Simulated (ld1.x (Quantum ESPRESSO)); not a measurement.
# Pseudopotential generation for Hg

- system: mercury (Hg, Z = 80), core [Kr] 4d10 4f14, reference valence 5s2 5p6 5d10 6s1.5 6p0.5, valence charge 20.
- method: RRKJ potential, PBEsol, scalar-relativistic, made with ld1.x (Quantum ESPRESSO) 7.5

Input file:
```
 &input
   title='Hg', zed=80., rel=1, dft='PBESOL', iswitch=3,
   config='[Xe] 4f14 5d10 6s1.5 6p0.5',
   nld=3, rlderiv=1.60, eminld=-11.0, emaxld=5.0, deld=0.04
 /
 &inputp
   pseudotype=2, tm=.false., lloc=1,
   nlcc=.true., new_core_ps=.true., rcore=0.90,
   file_pseudopw='Hg.UPF', file_wfcaegen='ae.wfc', file_wfcncgen='nc.wfc', file_beta='beta', file_chi='chi'
 /
3
5S  1  0   2.00   0.00  1.25  1.25  0.0
5D  3  2  10.00   0.00  1.25  1.25  0.0
5P  2  1   6.00   0.00  1.45  1.45  0.0
 &test
   configts(1)='5s2 5p6 5d10 6s1.5 6p0.5'
 /
```

Hardware: 1 CPU thread, shared host.

Command:
```bash
ld1.x < Hg.in > Hg.out
```

Log:
```
     Program LD1 v.7.5
     --------------------------- All-electron run ----------------------------

     Hg
     scalar relativistic calculation

     atomic number is 80.00
     dft =PBESOL   lsd =0 sic =0 latt =0  beta=0.20 tr2=1.0E-14
     Exchange-correlation= PBESOL
                           (   1   4  10   8   0   0   0)
     mesh =1279 r(mesh) =  98.78773 a.u. xmin = -7.00 dx = 0.01250
     1 Ry =  13.60569312 eV, c = 137.03599908

     n l     nl                  e(Ry)          e(Ha)          e(eV)
     1 0     1S 1( 2.00)     -6112.1699     -3056.0849    -83160.3075
     2 0     2S 1( 2.00)     -1083.3557      -541.6778    -14739.8048
     2 1     2P 1( 6.00)      -934.1698      -467.0849    -12710.0274
     3 0     3S 1( 2.00)      -257.1353      -128.5677     -3498.5041
     3 1     3P 1( 6.00)      -214.0447      -107.0224     -2912.2267
     4 0     4S 1( 2.00)       -56.5785       -28.2892      -769.7892
     4 1     4P 1( 6.00)       -42.4530       -21.2265      -577.6028
     3 2     3D 1(10.00)      -168.7343       -84.3671     -2295.7467
     5 0     5S 1( 2.00)        -8.7787        -4.3893      -119.4397
     5 1     5P 1( 6.00)        -4.9783        -2.4892       -67.7337
     4 2     4D 1(10.00)       -25.7079       -12.8539      -349.7737
     4 3     4F 1(14.00)        -7.1397        -3.5698       -97.1401
     5 2     5D 1(10.00)        -0.8106        -0.4053       -11.0291
     6 0     6S 1( 1.50)        -0.5672        -0.2836        -7.7169
     6 1     6P 1( 0.50)        -0.1161        -0.0581        -1.5800

     final scf error:  8.9E-15 reached in  33 iterations

     Etot =  -39234.477529 Ry,  -19617.238764 Ha, -533812.261099 eV

     Ekin =   44053.058172 Ry,   22026.529086 Ha,  599372.390620 eV
     Encl =  -97760.508012 Ry,  -48880.254006 Ha,-1330099.471556 eV
     Eh   =   15202.789557 Ry,    7601.394779 Ha,  206844.489328 eV
     Exc  =    -729.817246 Ry,    -364.908623 Ha,   -9929.669491 eV

     normalization and overlap integrals

     s(1S/1S) =  1.000000  <r> =   0.0166  <r2> =    0.0004  r(max) =   0.0102
     s(2S/2S) =  1.000000  <r> =   0.0699  <r2> =    0.0058  r(max) =   0.0589
     s(2P/2P) =  1.000000  <r> =   0.0633  <r2> =    0.0049  r(max) =   0.0488
     s(3S/3S) =  1.000000  <r> =   0.1807  <r2> =    0.0373  r(max) =   0.1662
     s(3P/3P) =  1.000000  <r> =   0.1822  <r2> =    0.0385  r(max) =   0.1662
     s(4S/4S) =  1.000000  <r> =   0.3993  <r2> =    0.1799  r(max) =   0.3746
     s(4P/4P) =  1.000000  <r> =   0.4256  <r2> =    0.2058  r(max) =   0.3938
     s(3D/3D) =  1.000000  <r> =   0.1651  <r2> =    0.0319  r(max) =   0.1361
     s(5S/5S) =  1.000000  <r> =   0.9011  <r2> =    0.9109  r(max) =   0.8232
     s(5P/5P) =  1.000000  <r> =   1.0393  <r2> =    1.2217  r(max) =   0.9328
     s(4D/4D) =  1.000000  <r> =   0.4490  <r2> =    0.2329  r(max) =   0.4037
     s(4F/4F) =  1.000000  <r> =   0.4826  <r2> =    0.2811  r(max) =   0.3653
     s(5D/5D) =  1.000000  <r> =   1.4911  <r2> =    2.6499  r(max) =   1.1682
     s(6S/6S) =  1.000000  <r> =   2.6431  <r2> =    8.0184  r(max) =   2.1825
     s(6P/6P) =  1.000000  <r> =   4.3501  <r2> =   22.8471  r(max) =   3.1755

     ------------------------ End of All-electron run ------------------------

     --------------------- Generating NC pseudopotential ---------------------

      Generating local pot.: lloc=1, matching radius rcloc =   1.4500

      Computing core charge for nlcc:

       r > 0.91 : true rho core
      Core charge pseudized with two Bessel functions
      Integrated core pseudo-charge :  18.15

      Wfc   5S  rcut= 1.244  Estimated cut-off energy=       85.94 Ry
     l=   0 Node at 0.12944145
      This function has    1 nodes for 0 < r <    1.244

 %%%%%%%%%%%%%%%%%%%%%%%%%%%%%%%%%%%%%%%%%%%%%%%%%%%%%%%%%%%%%%%%%%%%%%%%%%%%%%
     Error in routine compute_phi (1):
     phi has nodes before r_c
 %%%%%%%%%%%%%%%%%%%%%%%%%%%%%%%%%%%%%%%%%%%%%%%%%%%%%%%%%%%%%%%%%%%%%%%%%%%%%%

     stopping ...
```

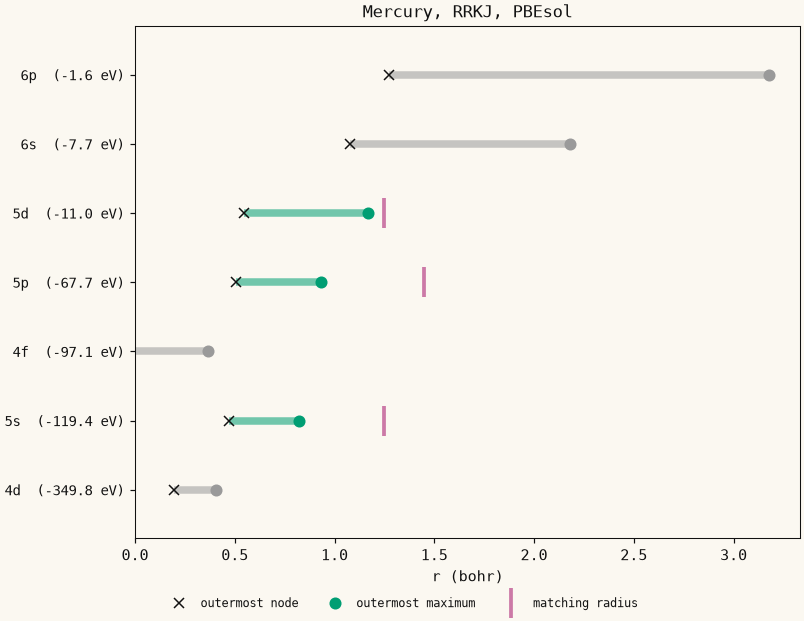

Figure 1. Outer shells of the all-electron reference atom: each bar runs from the outermost node (or the nucleus) to the outermost maximum of u(r); the tick is the radius chosen for the pseudo-wave. Shells without a tick have no pseudo-wave of their own. Levels, nodes and maxima are from ld1.x, scalar-relativistic.

- Radii against the shells: 5s: 1.25 bohr, outside the maximum; 5p: 1.45 bohr, outside the maximum; 5d: 1.25 bohr, outside the maximum.

Outcome:

| quantity | value |
| --- | --- |
| outcome | ended with an error |

What went wrong:

The generator stopped with the message “compute_phi: phi has nodes before r_c”. In words: the RRKJ expansion in Bessel functions gave a pseudo-wave with a node inside its radius.

The run behind this lasted 0.17 s of wall time on one thread (processor not recorded).
